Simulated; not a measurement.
Run report: CdPt, single-point calculation

The run: single-point calculation of CdPt (2 atoms in the cell). Method and program: DFT, r2SCAN, PAW with the program's default frozen-core files, scalar-relativistic, no spin polarisation.

It belongs to a series of runs on one base structure; here: PAW files.

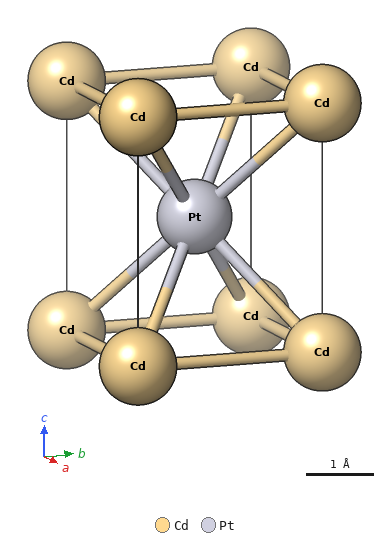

Figure 1. The input geometry (ball-and-stick view of the cell of the calculation, seen slightly off an axis). An atom can appear more than once, as a periodic image. Near neighbours in the periodic cell (some may lie outside the picture): Cd has 4 Cd at 2.98 Å and 8 Pt at 2.85 Å; Pt has 8 Cd at 2.85 Å and 4 Pt at 2.98 Å.

### Input file
```yaml
crystal:
  lattice:
    - [2.9801422076, 0.0, 0.0]
    - [0.0, 2.9801422076, 0.0]
    - [0.0, 0.0, 3.8328481427]
  atoms:
    - { symbol: Cd, position: [0.0, 0.0, 0.0] }
    - { symbol: Pt, position: [0.5, 0.5, 0.5] }
kpoints:
  mp_grid: { grid: [14, 14, 11] }
scf:
  occupations: { method: fermi_dirac, width: 0.05 }
hamiltonian:
  xc: r2scan
  pseudopotentials: { kind: paw }
output:
  forces: true
  stress: true
  eigenvalues: true
  populations: true
```

Run on 1 thread of Arm Neoverse V1, 24 GiB of memory available, shared host.

Run as:
```bash
dft run input.yaml --threads 1 --pin off --max-ram 2048MiB --backend cpu --events-out ev --progress --plain --runs-dir out
```

### Log
```
Engine: dft, aarch64-unknown-linux-gnu
Pseudopotentials: kind: paw
Pseudopotential: Cd, paw, valence charge 20, recommended cutoff 500 eV (meta_gga), Cd.paw
Pseudopotential: Pt, paw, valence charge 18, recommended cutoff 500 eV (meta_gga), Pt.paw
Functional definition: r2SCAN
  parameter k0 = 0.174
  parameter k1 = 0.065
  parameter a1 = 4.9479
  exchange = r2scan_x(k0 = k0, k1 = k1, a1 = a1)
  correlation = r2scan_c
Crystal: 2 atoms, lattice volume = 34.040 Å³
Basis set: ecut = 500 eV, 845 PW (Γ), exchange–correlation on 96×96×120 points (64 copies of the dense FFT grid, shifted against one another)
Bands: 23, of which v1, the nominal top of the filled ones, is band 19 counted from 1 (18 counted from 0)
Symmetry: 16 space group operations
Space group: P4/mmm (ITA 123), of the structure as read, at distance tolerance 3.2e-5 Å
k-points: 216 of 2156
Non-local potential: Cd, projectors of the file, l = 0: 3, l = 1: 2, l = 2: 2, l = 3: 1
Non-local potential: Pt, projectors of the file, l = 0: 3, l = 1: 2, l = 2: 2, l = 3: 1
PAW form: soft (Blöchl's): semilocal exchange-correlation on the pseudo side does not see the compensation charge
PAW frozen core: Cd, regenerated for the run's functional (the file was generated under x = pbe(κ = 0.804, μ = 0.2195149727645171), c = pbe(β = 0.06672455060314922))
PAW frozen core: Pt, regenerated for the run's functional (the file was generated under x = pbe(κ = 0.804, μ = 0.2195149727645171), c = pbe(β = 0.06672455060314922))
PAW one-centre angular grid: Cd, 590 points (default); XC on 160 Gauss nodes
PAW one-centre angular grid: Pt, 590 points (default); XC on 160 Gauss nodes
Initial density: superposition of atomic densities (neutral atoms: chi_scale 0, normalization atom), corrected by the library's trained network
Initial wavefunctions: pseudopotential atomic-orbital guess
Functional: x = r2scan, c = r2scan; τ floored in thin density (d = 2e-4 eV/Å³)
SCF iter   1: F=—  HF=-20805.772405 eV  |F-HF|=—  |Δ(HF+E_count)|=         —  Δρ=1.16e-2  dr2=4.35e-2  dr2_τ=1.79e-2  ethr=1.77e-3  ⟨swp⟩=5.8  Hψ=19660  notcnv=0
preconditioner: auto → Kerker (q_TF=auto, 2.779 Å⁻¹)  [metal: Δε(μ)=0.017 eV  Ē_g=12.551 eV  σ=0.050 eV  W_gap=0.09  n_scr=14 (ndim 8)  ℏωp=29.9 eV  f_vac=0.000  D(μ)=0.61/eV (n_scr^D=2)]
SCF iter   2: F=—  HF=-20805.775108 eV  |F-HF|=—  |Δ(HF+E_count)|=   2.70e-3  Δρ=5.67e-3  dr2=7.45e-3  dr2_τ=1.35e-3  ethr=1.15e-4  ⟨swp⟩=2.0  Hψ=8019  notcnv=0  defer=15
SCF iter   3: F=—  HF=-20805.775585 eV  |F-HF|=—  |Δ(HF+E_count)|=   4.77e-4  Δρ=1.83e-3  dr2=6.67e-4  dr2_τ=6.47e-5  ethr=1.96e-5  ⟨swp⟩=2.1  Hψ=6624  notcnv=0  defer=15
SCF iter   4: F=—  HF=-20805.775831 eV  |F-HF|=—  |Δ(HF+E_count)|=   2.46e-4  Δρ=3.78e-4  dr2=3.84e-5  dr2_τ=3.77e-6  ethr=1.75e-6  ⟨swp⟩=2.0  Hψ=6105  notcnv=0  defer=15
SCF iter   5: F=—  HF=-20805.775868 eV  |F-HF|=—  |Δ(HF+E_count)|=   3.68e-5  Δρ=1.49e-4  dr2=8.94e-6  dr2_τ=3.37e-7  ethr=1.01e-7  ⟨swp⟩=2.1  Hψ=7622  notcnv=0  defer=15
SCF iter   6: F=—  HF=-20805.775874 eV  |F-HF|=—  |Δ(HF+E_count)|=   6.02e-6  Δρ=4.64e-5  dr2=4.09e-7  dr2_τ=5.09e-8  ethr=2.35e-8  ⟨swp⟩=2.0  Hψ=7303  notcnv=0  defer=15
SCF iter   7: F=-20805.775875 eV  HF=-20805.775875 eV  |F-HF|=9.25e-9  |Δ(HF+E_count)|=   4.33e-7  Δρ=1.36e-5  dr2=5.93e-8  dr2_τ=3.99e-9  ethr=2.63e-10  ⟨swp⟩=5.2  Hψ=20432  notcnv=0
SCF 1 converged in 7 iterations: F = -20805.775875 eV  dr2 = 5.93e-8
  greatest PAW one-centre occupation: 1.001 electrons in one spin orbital (limit 2), on the Cd atom at site 0 (counted from 0), in its partial waves of l = 1
SCF converged after 7 iterations
Free energy (F): -20805.775875 eV
Harris-Foulkes:  -20805.775875 eV  (|F-HF|=9.25e-9)
Internal energy: -20805.771166 eV  (E = F + TS)
E sigma→0 (E₀):  -20805.773520 eV
Entropy (-TS):   -0.004709 eV (-2.355 meV/atom)
Fermi energy:    19.262676 eV
--- Per-component energies (eV) ---
  E_band       = -522.742012
  E_kinetic    = 1145.748251
  E_local      = -4173.190346  (includes V_loc(G=0)·N_el)
  E_nonlocal   = 236.291399
  E_hartree    = 1836.224631
  E_xc         = -419.909694
  E_vxc        = -585.628613  (∫ρ·V_xc dr)
  E_paw        = -13585.234647  (= ΣΔE_a)
  E_vpaw       = -857.520104  (= ΣTr[D̂ρ^β])
  E_aug_tail   = 0.000169  (compensation charges beyond the density's cutoff)
  E_vtau       = 39.100382  (kinetic-family band-sum trace: ∫τ·v_τ [+ j·A + Jᵃ·Aᵃ] dr)
  E_ewald      = -5844.904663
  E_core_change = -0.796265  (= ΣΔE_core)
  E_smearing   = -0.004709  (= −TS)
  E_closure    = 0.000000  (closes the sum)
  Σ components = -20805.775875   (vs F -20805.775875, Δ=0.00e0)
--- Forces (eV/Å), atoms counted from 1 ---
  atom   1  Cd    -0.00000000     0.00000000     0.00000000
  atom   2  Pt     0.00000000     0.00000000     0.00000000
  max |Σ_I F_I| component: 3.47e-29 eV/Å
--- Stress (GPa, compression-positive) ---
        0.010170       0.000000       0.000000
        0.000000       0.010170       0.000000
        0.000000       0.000000      -0.020274
  P = ⅓ Tr σ = 0.0000 GPa (0.000 kbar)
--- Band table (eV; the first three rows and the last of 216) ---
  k-point 0: bands = ["-86.1707", "-80.6493", "-46.3225", "-46.3225", "-46.2752", "-34.3265", "-34.2358", "-34.2358", "9.3654", "9.4931", "9.6851", "10.5127", "10.5127", "10.8067", "15.0911", "15.6139", "17.7524", "17.7524", "18.2474", "21.2336", "27.1248", "28.2337", "28.2337"]
  k-point 1: bands = ["-86.1707", "-80.6493", "-46.3225", "-46.3225", "-46.2752", "-34.3270", "-34.2359", "-34.2359", "9.3754", "9.5541", "9.7609", "10.5196", "10.5196", "10.8094", "15.0697", "15.5679", "17.6884", "17.6884", "18.2402", "20.6057", "27.9373", "28.4523", "28.4523"]
  k-point 2: bands = ["-86.1707", "-80.6493", "-46.3224", "-46.3224", "-46.2754", "-34.3284", "-34.2359", "-34.2359", "9.4026", "9.6578", "10.0571", "10.5383", "10.5383", "10.8166", "15.0122", "15.4095", "17.5227", "17.5227", "18.2210", "19.3344", "29.0803", "29.0803", "29.7814"]
  k-point 215: bands = ["-86.1664", "-80.6404", "-46.3564", "-46.3564", "-46.2696", "-34.3479", "-34.3479", "-34.3101", "9.6040", "9.9850", "9.9850", "10.8476", "11.2598", "14.3211", "14.8208", "14.8208", "17.5460", "19.3216", "23.5923", "24.3147", "24.3147", "24.7370", "25.6638"]
--- Löwdin populations: 2 sites ---
  site symbol       q [e]
     0     Cd     19.0661
     1     Pt     18.4954
  spilling = 0.011540 (of n_electrons = 38.000000)
```

### File populations.tsv
```
# site	symbol	l	j	q
# orbitals = lowdin
# n_electrons = 38.000000
# spilling = 0.011540
0	Cd	0_4S	-	1.996075
0	Cd	0_5S	-	1.105525
0	Cd	1_4P	-	5.999064
0	Cd	2_4D	-	9.965425
1	Pt	0_5S	-	1.992789
1	Pt	0_6S	-	1.144309
1	Pt	1_5P	-	5.998502
1	Pt	2_5D	-	9.359788
```

### Results in brief

```tsv
quantity	value
outcome	converged
space group (tolerance 0.01 Å)	P4/mmm (123)
electrons treated	38
free energy	−20805.7759 eV
Fermi energy	19.263 eV
pressure	0.00 GPa
largest force (length of the vector)	under 0.001 eV/Å
wall time	25 s
peak memory	0.5 GiB
```

### Remarks

Spin–orbit coupling is left out, which matters for Pt.
